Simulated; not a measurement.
# Single-point calculation, with input and output: AlHSCl (charge −1)

The run: single-point calculation of AlHSCl, charge −1, SMILES [SH-].[Al][Cl]. Method and program: B3LYP/6-311+G**, RKS, dispersion D3(BJ).

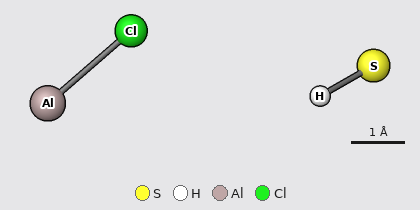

The structure (ball-and-stick view, seen on its broad side). Sticks mark near contacts. Bond lengths as drawn: Al–Cl 2.13 Å and H–S 1.35 Å.

### Input
```yaml
crystal:
  periodic: [false, false, false]
  atoms:
    - {symbol: S, position_ang: [0.574700, -0.187900, 0.295500]}
    - {symbol: H, position_ang: [-0.574700, 0.187900, -0.295500]}
    - {symbol: Al, position_ang: [-1.966630, 1.856350, -5.101040]}
    - {symbol: Cl, position_ang: [-0.571660, 2.283710, -3.549010]}
basis:
  gaussian: {orbitals: 6-311+G_st__st_.json}
total_charge: -1
hamiltonian: {xc: {name: B3LYP}, dispersion: d3bj}
```

Machine: 1 thread of Intel Xeon @ 2.70GHz, 189 GiB of memory available, shared host.

Launched with:
```bash
dft run molecule.yaml --threads 1 --pin off --max-ram 2610MiB --events-out events.jsonl --progress --plain --runs-dir runs
```

### Log
```
Functional definition: B3LYP
  name "B3LYP"
  parameter a0 = 0.2
  parameter ax = 0.72
  parameter ac = 0.81
  exchange = (1 - a0 - ax)*slater_x + ax*b88_x + a0*exact_x
  correlation = (1 - ac)*vwn_rpa_c + ac*lyp_c
861 factors; their error is unknown
mean field evaluation 1: about -29974.7911 eV, gradient 1.6e1 eV
mean field evaluation 2: about -29881.0792 eV, gradient 7.9e1 eV
mean field evaluation 4: about -29975.6659 eV, gradient 5.6e0 eV
mean field evaluation 8: about -29975.8578 eV, gradient 4.7e-1 eV
mean field evaluation 16: about -29975.8748 eV, gradient 7.1e-4 eV
mean field evaluation 32: about -29955.2247 eV, gradient 3.8e1 eV
mean field -29975.87477898 eV, -1101.5930797499 hartree, gradient 1.2e-5 eV, S^2 0.000000; 6 other end points of the search recorded, 0 dependent functions left out
reference -29975.87503724 eV, -1101.5930892407 hartree; 24, 24 occupied and 75, 75 virtual orbitals, 861 factors
Total energy: -29975.99251549 eV, -1101.5974064867 hartree
```

### Results in brief

- outcome: converged
- total energy: −1101.597406 hartree
- SCF energy: −1101.593089 hartree
- dispersion energy: −0.004317 hartree
- basis functions: 99
- SCF solution under orbital rotations: stable
- wall time: 10 s
- peak memory: 0.23 GiB
